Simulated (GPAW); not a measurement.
# 1T-HgBr2 monolayer: work function by functional and basis, part 2 of 2

Wanted: work functions and dipole of 1T-HgBr2 monolayer, with the cost of each level. Where a layer proves gapped, the work function hangs on where the smearing puts the Fermi level, and the band edges take its place.

GPAW 26.7.0; GPAW, PAW setups; layer in a repeated cell with vacuum, relaxation of atoms and in-plane cell (the session's first sound run).

So far, upper work function (eV): step 3 (plane waves, PBE) 5.92; step 4 (revPBE) 5.79; step 5 (RPBE) 5.75; step 6 (LDA) 6.23; step 7 (GPAW, PAW setups) 6.16.

**8. Self-consistent run: xc = "vdW-DF2"**

Level of this step: GPAW, PAW setups; slab in vacuum (GPAW).

The same geometry under vdW-DF2, to see how far the functional moves the levels against the vacuum (the van der Waals functionals take revPBE setups).

Contents of run.py:

```python
import json
import numpy as np
from ase import Atoms
from gpaw import GPAW, PW

slab = Atoms(
    ['Br', 'Hg', 'Br'],
    positions=[
        [2.07273, 1.19669, 7.00000],
        [-0.00000, -0.00000, 8.58559],
        [0.00000, 2.39339, 10.17117]],
    cell=[[4.14546, -0.0, 0.0], [-2.07273, 3.59007, 0.0], [0.0, 0.0, 17.1712]],
    pbc=[True, True, False])

slab.calc = GPAW(mode=PW(400), xc='vdW-DF2', kpts={'size': (9, 9, 1), 'gamma': True},
                 occupations={'name': 'fermi-dirac', 'width': 0.05}, nbands='160%',
                 convergence={'density': 1e-05}, maxiter=200,
                 poissonsolver={'dipolelayer': 'xy'},
                 symmetry={'tolerance': 1e-3}, txt='slab.txt')
result = {}
energy = slab.get_potential_energy()
fermi = slab.calc.get_fermi_level()
v = slab.calc.get_electrostatic_potential().mean((0, 1)) - fermi
n = slab.calc.get_pseudo_density().mean((0, 1))
L = slab.cell[2, 2]
z = np.arange(len(v)) * L / len(v)
low, high = slab.positions[:, 2].min(), slab.positions[:, 2].max()
below, above = np.interp([low - 4.8, high + 4.8], z, v)
slopes = [np.interp(x, z, np.gradient(v, z)) for x in (low - 4.8, high + 4.8)]
eps = np.array([[slab.calc.get_eigenvalues(k, s) for k in range(len(slab.calc.get_ibz_k_points()))]
                for s in range(slab.calc.get_number_of_spins())]) - fermi
top, bottom = eps[eps < 0].max(), eps[eps > 0].min()
dipole = slab.get_dipole_moment()[2]
print(f'energy {energy:.4f} eV, Fermi level {fermi:.4f} eV, dipole {dipole:.5f} e A')
print(f'potential 4.8 A off the faces, from the Fermi level: lower {below:.4f} eV, upper {above:.4f} eV')
print(f'slope of the potential there: lower {slopes[0]:.5f}, upper {slopes[1]:.5f} eV/A')
print(f'nearest levels on the mesh: {top:.4f} and {bottom:.4f} eV')
print('magnetic moment', round(slab.get_magnetic_moment(), 3))
result.update(energy=energy, fermi=fermi, dipole=dipole, below=below, above=above, slopes=slopes, edges=[top, bottom],
              z=z.tolist(), v=v.tolist(), n=n.tolist(), positions=slab.positions.tolist(),
              forces=slab.get_forces(apply_constraint=False).tolist(), moments=slab.get_magnetic_moments().tolist())
json.dump(result, open('result.json', 'w'))
```

Run with:

```
> OMP_NUM_THREADS=1 OPENBLAS_NUM_THREADS=1 python run.py
```

Output:

```text
energy -305.1832 eV, Fermi level -3.2079 eV, dipole -0.00031 e A
potential 4.8 A off the faces, from the Fermi level: lower 6.3729 eV, upper 6.3766 eV
slope of the potential there: lower -0.00014, upper 0.00014 eV/A
nearest levels on the mesh: -1.0085 and 0.9327 eV
magnetic moment 0.0
```

Run time: 60 s. Hardware: 1 thread of Arm Neoverse N1, shared host; peak memory 0.37 GiB.

Numbers from this step:

```
dipole along the normal                    : -3.10e-4 e·Å
levels nearest the Fermi level on the mesh : -1.009, 0.9327 eV from the Fermi level
upper work function                        : 6.377 eV
lower work function                        : 6.373 eV
upper ionisation energy                    : 7.385 eV
```

Table of electrostatic potential energy of an electron (without an applied field's), less the Fermi level, planar mean by z:

```csv
z (Å),"electrostatic potential energy of an electron (without an applied field's), less the Fermi level, planar mean (eV)"
0,6.37
1,6.37
2,6.37
3,6.37
4,6.37
5,6.29
6,4.63
7,-8.76
8,-3.17
9,-5.56
10,-7.87
11,3.43
12,6.23
13,6.37
14,6.38
15,6.38
16,6.38
17,6.38
```

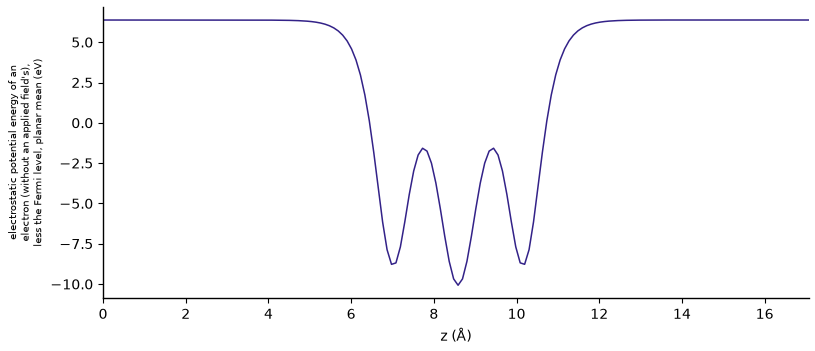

Electrostatic potential energy of an electron (without an applied field's), less the Fermi level, planar mean against z.

The highest filled level lies 1.01 eV under the Fermi level, so the ionisation energy from the upper face is 6.377 + 1.01 = 7.385 eV, against 7.054 eV in the base run.

**9. Real-space grid: mode = "fd"**

A real-space grid is a second complete basis, so it checks the plane-wave result.

run.py, as its differences from that of step 8:

```diff
@@ -3,3 +3,3 @@
 from ase import Atoms
-from gpaw import GPAW, PW
+from gpaw import GPAW
 
@@ -14,3 +14,3 @@
 
-slab.calc = GPAW(mode=PW(400), xc='vdW-DF2', kpts={'size': (9, 9, 1), 'gamma': True},
+slab.calc = GPAW(mode='fd', h=0.18, xc='PBE', kpts={'size': (9, 9, 1), 'gamma': True},
                  occupations={'name': 'fermi-dirac', 'width': 0.05}, nbands='160%',
```

Output:

```text
energy -5.5774 eV, Fermi level -5.9429 eV, dipole -0.00029 e A
potential 4.8 A off the faces, from the Fermi level: lower 5.9410 eV, upper 5.9447 eV
slope of the potential there: lower -0.00004, upper 0.00004 eV/A
nearest levels on the mesh: -1.1083 and 1.0080 eV
magnetic moment 0.0
```

It took 2.8 min on 1 thread; peak memory 0.5 GiB.

Numbers from this step:

| Property | Result |
| --- | --- |
| dipole along the normal | -2.85e-4 e·Å |
| levels nearest the Fermi level on the mesh | -1.108, 1.008 eV from the Fermi level |
| upper work function | 5.945 eV |
| lower work function | 5.941 eV |
| upper ionisation energy | 7.053 eV |

The highest filled level lies 1.11 eV under the Fermi level, so the ionisation energy from the upper face is 5.945 + 1.11 = 7.053 eV, against 7.054 eV in the base run.

**10. Atomic orbitals: mode = "lcao"**

Atom-centred orbitals end a few angstrom from the surface, which tests how much the density's tail matters.

run.py, as its differences from that of step 9:

```diff
@@ -14,4 +14,4 @@
 
-slab.calc = GPAW(mode='fd', h=0.18, xc='PBE', kpts={'size': (9, 9, 1), 'gamma': True},
-                 occupations={'name': 'fermi-dirac', 'width': 0.05}, nbands='160%',
+slab.calc = GPAW(mode='lcao', basis='dzp', h=0.18, xc='PBE', kpts={'size': (9, 9, 1), 'gamma': True},
+                 occupations={'name': 'fermi-dirac', 'width': 0.05}, nbands='120%',
                  convergence={'density': 1e-05}, maxiter=200,
```

Output:

```text
energy -4.0470 eV, Fermi level -5.7037 eV, dipole -0.00029 e A
potential 4.8 A off the faces, from the Fermi level: lower 5.7019 eV, upper 5.7056 eV
slope of the potential there: lower 0.00000, upper 0.00000 eV/A
nearest levels on the mesh: -1.2070 and 0.9748 eV
magnetic moment 0.0
```

Run time: 40 s. Hardware: 1 thread; peak memory 0.27 GiB.

This step gave:

| Quantity | Value |
| --- | --- |
| dipole along the normal | -2.86e-4 e·Å |
| levels nearest the Fermi level on the mesh | -1.207, 0.9748 eV from the Fermi level |
| upper work function | 5.706 eV |
| lower work function | 5.702 eV |
| upper ionisation energy | 6.913 eV |

The highest filled level lies 1.21 eV under the Fermi level, so the ionisation energy from the upper face is 5.706 + 1.21 = 6.913 eV, against 7.054 eV in the base run.

**11. Cost and result by level**

Times are for 1 thread of Arm Neoverse N1, shared host. The series side by side:

```csv
no.,run,upper ionisation energy (eV),time,memory (GiB)
1,pw,7.054,50 s,0.2
2,revPBE,6.982,49 s,0.2
3,RPBE,6.993,50 s,0.2
4,LDA,7.249,47 s,0.2
5,optPBE vdW,7.276,67 s,0.37
6,vdW DF2,7.385,60 s,0.37
7,fd,7.053,2.8 min,0.5
8,lcao,6.913,40 s,0.27
```

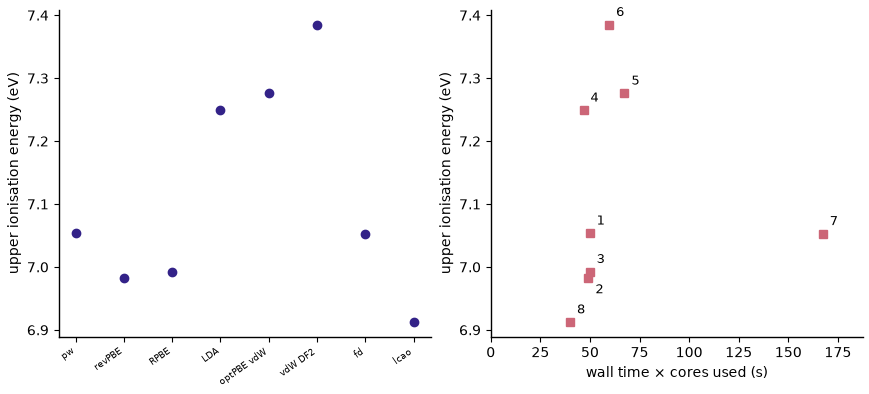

The series as plots; the last panel sets the first result against cost, with the runs numbered as in the table.

**12. Side by side**

Results and costs are gathered.

This step: comparison of work functions, dipole and cost (GPAW 26.7.0).

Ladder, by row:

```csv
step,code,"work function, upper (eV)","work function, lower (eV)",dipole (e Å),wall time (s),peak memory (GiB),threads
pw,GPAW,5.925,5.921,-3.10e-4,49.87,0.2,1
revPBE,GPAW,5.791,5.787,-3.10e-4,49.25,0.2,1
RPBE,GPAW,5.751,5.747,-3.09e-4,49.87,0.2,1
LDA,GPAW,6.232,6.229,-3.10e-4,46.75,0.2,1
optPBE-vdW,GPAW,6.162,6.158,-3.09e-4,67.4,0.37,1
vdW-DF2,GPAW,6.377,6.373,-3.10e-4,59.67,0.37,1
fd,GPAW,5.945,5.941,-2.85e-4,167.4,0.5,1
lcao,GPAW,5.706,5.702,-2.86e-4,39.97,0.27,1
```

**13. Outcome**

| Quantity | Value |
| --- | --- |
| work function, both faces (Fermi level placed in the gap by the smearing) | 5.92 eV |
| ionisation energy from the upper face (highest filled level on the mesh) | 7.05 eV |
| electron affinity from the upper face (lowest empty Kohn-Sham level on the mesh) | 4.94 eV |
| dipole along the normal | -3.1e-4 e Å |

**Reading.** With plane waves and PBE the ionisation energy from the upper face is 7.05 eV and the Kohn-Sham electron affinity 4.94 eV. The levels nearest the Fermi level on the mesh lie 2.11 eV apart, so the slab is gapped there: the smearing puts the Fermi level inside the gap, and from either face the ionisation energy is the work function plus 1.1 eV. Both are Kohn-Sham levels on the mesh, and semilocal gaps are too small, so the affinity tends to come out too large and the ionisation energy too small. Work functions of a gapped slab move with the place of the Fermi level in the gap; over the runs without a planted fault the highest filled level on the mesh lies 6.91 (lcao) to 7.39 eV (vdW-DF2) under the upper vacuum level. The starting lattice was a guess from atomic radii; the relaxation moved it by 20 %. With elements this heavy, spin-orbit coupling can move band edges by tenths of an eV. The small printed dipole stands for a step of 3.8 meV from the lower to the upper face, and the probes find 3.7 meV; values this small are near the numerical noise of both. The layer's cell and atoms come from the relaxation; spin-orbit coupling and temperature are left out.

[Logs are printed without paths, hosts, clocks, repeated set-up lines and the standing remarks that a program may print on its own settings, such as how far it seeks lower states.]

[Hosts, paths, dates, database ids (printed as entryN), source tags and the programs' standing remarks are cut or masked in the printed files.]
